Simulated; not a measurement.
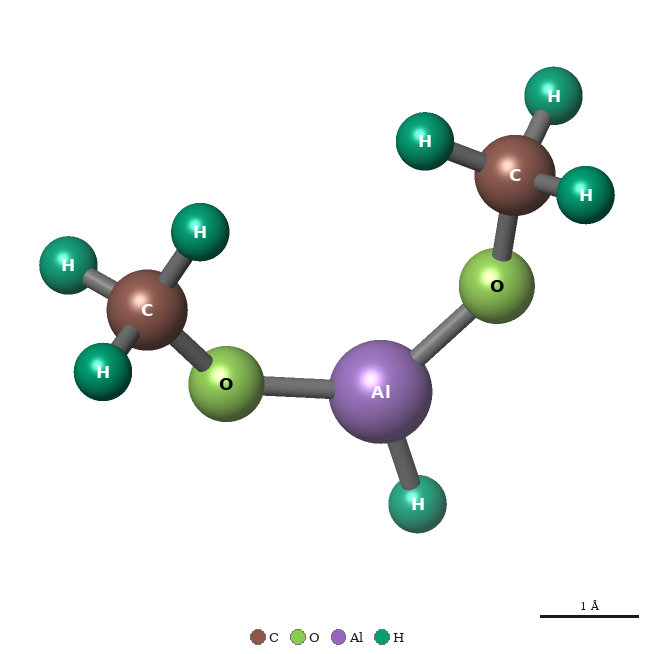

The structure as it stands in the input.

Input:

```yaml
crystal:
  periodic: [false, false, false]
  atoms:
    - {symbol: C, position_ang: [-1.929809, -0.759707, 0.109302]}
    - {symbol: O, position_ang: [-0.755220, -1.417920, 0.466641]}
    - {symbol: Al, position_ang: [0.904015, -1.171026, 0.536706]}
    - {symbol: O, position_ang: [1.655745, 0.254709, 0.066599]}
    - {symbol: C, position_ang: [1.356354, 1.512363, -0.452335]}
    - {symbol: H, position_ang: [-2.421375, -1.282520, -0.718224]}
    - {symbol: H, position_ang: [-1.756806, 0.277473, -0.203272]}
    - {symbol: H, position_ang: [-2.625719, -0.743808, 0.954836]}
    - {symbol: H, position_ang: [1.801166, -2.336553, 1.070395]}
    - {symbol: H, position_ang: [1.911716, 1.679297, -1.381439]}
    - {symbol: H, position_ang: [1.648086, 2.294811, 0.256509]}
    - {symbol: H, position_ang: [0.288846, 1.637780, -0.671620]}
basis:
  gaussian: {orbitals: def2-SVP}
hamiltonian: {xc: {name: revPBE}}
md: {timestep: 0.5 fs, n_steps: 20, ensemble: nve, temperature: 1000, initial_velocities: maxwell_boltzmann, seed: 571}
```

Command:

```sh
dft run in.yaml --threads 4 --pin off --events-out ev --progress --plain --max-ram 10444MiB
```

Output (its end):

```
mean field -12870.36194360 eV, -472.9770775828 hartree, gradient 2.0e-5 eV, S^2 0.000000; 1 other end points of the search recorded, 0 dependent functions left out
the calculation of the forces begins
reference -12870.36199496 eV, -472.9770794700 hartree; 24, 24 occupied and 85, 85 virtual orbitals, 1201 factors
md step    20: t =    10.00 fs  T =   799.8 K  F+E_penalty+E_count = -12870.36194360 eV  E_kin = 1.033828 eV  conserved = -12869.32811532 eV  (31 SCF iters)
Total energy: -12870.36199496 eV, -472.9770794700 hartree
Atom 0 at    -1.996407    -0.789181     0.069154 Å, force     1.892592    -0.955373     1.586343 eV/Å
Atom 1 at    -0.746994    -1.342321     0.524926 Å, force    -1.492628    -0.449490     0.204277 eV/Å
Atom 2 at     0.925317    -1.197738     0.550831 Å, force     0.449776    -0.437158    -0.068046 eV/Å
Atom 3 at     1.630705     0.217502    -0.014580 Å, force     0.331860     1.253750    -0.420270 eV/Å
Atom 4 at     1.374911     1.541398    -0.413477 Å, force    -0.191970     0.138375    -0.122450 eV/Å
Atom 5 at    -2.424979    -1.471186    -0.646364 Å, force    -0.555603    -0.288523    -1.003802 eV/Å
Atom 6 at    -1.783738     0.201414    -0.246440 Å, force    -0.072483     1.552746    -1.337172 eV/Å
Atom 7 at    -2.697721    -0.642134     0.890445 Å, force    -0.490293    -0.318799     0.759694 eV/Å
Atom 8 at     2.057164    -2.256427     0.879277 Å, force    -0.333348    -0.226749     0.182065 eV/Å
Atom 9 at     2.233230     1.892613    -1.044128 Å, force    -0.319776     0.057441     0.009850 eV/Å
Atom 10 at     1.333797     2.223186     0.480971 Å, force    -0.069636    -0.105991    -0.269784 eV/Å
Atom 11 at     0.397284     1.689877    -1.005919 Å, force     0.851508    -0.220230     0.479295 eV/Å
Dipole moment:    -0.349476     0.244107    -0.059995 e Å
```

The calculation finished and met its thresholds.

Time and hardware: the run behind this (12 atoms in its input) took 21 s (wall time) on 4 threads of Arm Neoverse V2. The host was shared, so the time is rough. The program was a development build.
